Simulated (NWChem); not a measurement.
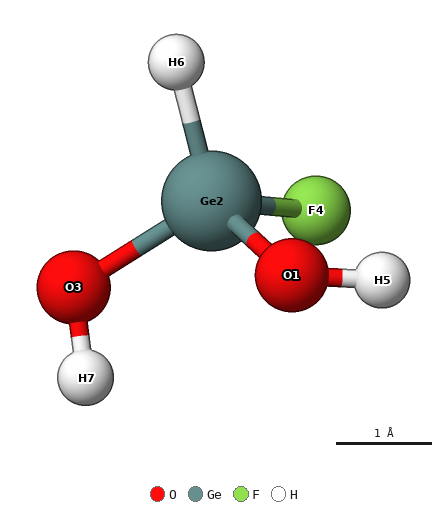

Figure 1. The input geometry (ball-and-stick view, seen at a tilt; atoms are numbered from 1 in the order of the input). Sticks mark near contacts. Bond lengths as drawn: F–Ge 1.74 Å, Ge–H 1.52 Å, Ge–O 1.75 to 1.76 Å and H–O 0.96 Å.

# Single-point calculation of GeH$_{3}$O$_{2}$F

The run: single-point calculation of GeH$_{3}$O$_{2}$F, multiplicity 3. Method and program: PBE0/def2-SVP, UKS (NWChem 7.3.0).

The geometry is that of the parent species in another charge or spin state. The geometry comes from this level: PBE0-D4/def2-TZVP.

Input file:
```python
from ase import Atoms
from ase.calculators.nwchem import NWChem

atoms = Atoms(['O', 'Ge', 'O', 'F', 'H', 'H', 'H'], positions=[
    [-0.352900, 1.140300, -0.859300],
    [-0.107500, -0.026800, 0.432400],
    [1.518200, -0.656000, 0.307600],
    [-1.260300, -1.284500, 0.113200],
    [-1.209200, 1.041800, -1.283900],
    [-0.331400, 0.485800, 1.847500],
    [1.804400, -0.768700, -0.603100],
])

calc = NWChem(
    label='input',
    theory='dft',
    memory='2200 mb',
    basis='def2-SVP',
    basispar='spherical bse',
    dft={'xc': 'pbe0', 'mult': '3', 'grid': 'xfine', 'convergence': 'energy 1e-08', 'iterations': '100', 'mulliken': None},
    task='energy',
)
atoms.calc = calc

print(f"energy = {atoms.get_potential_energy():.6f} eV")
```

File input.nwi:
```
title "input"

permanent_dir input

scratch_dir input

start input

geometry units angstrom nocenter noautosym noautoz
  O  -3.5289999999999999e-01 1.1403000000000001e+00 -8.5929999999999995e-01
  Ge -1.0750000000000000e-01 -2.6800000000000001e-02 4.3240000000000001e-01
  O  1.5182000000000000e+00 -6.5600000000000003e-01 3.0759999999999998e-01
  F  -1.2603000000000000e+00 -1.2845000000000000e+00 1.1320000000000000e-01
  H  -1.2092000000000001e+00 1.0418000000000001e+00 -1.2839000000000000e+00
  H  -3.3139999999999997e-01 4.8580000000000001e-01 1.8474999999999999e+00
  H  1.8044000000000000e+00 -7.6870000000000005e-01 -6.0309999999999997e-01
end

memory 2200 mb

basis spherical bse noprint
   * library def2-SVP
end

dft
  xc pbe0
  mult 3
  grid xfine
  convergence energy 1e-08
  iterations 100
  mulliken
end

task dft energy
```

Hardware: 1 thread of Intel Xeon (Sapphire Rapids), 16 GiB of memory available, shared host.

Launched with:
```bash
export ASE_NWCHEM_COMMAND="nwchem PREFIX.nwi > PREFIX.nwo"
python run.py
```

The program's output:
```
energy = -63346.300929 eV
```

Results in brief:

| quantity | value |
| --- | --- |
| outcome | converged |
| total energy | −2327.933640 hartree |
| basis functions | 89 |
| ⟨S²⟩ | 2.008 |
| dipole moment | 1.76 D |
| wall time | 100 s |
| peak memory | 0.13 GiB |
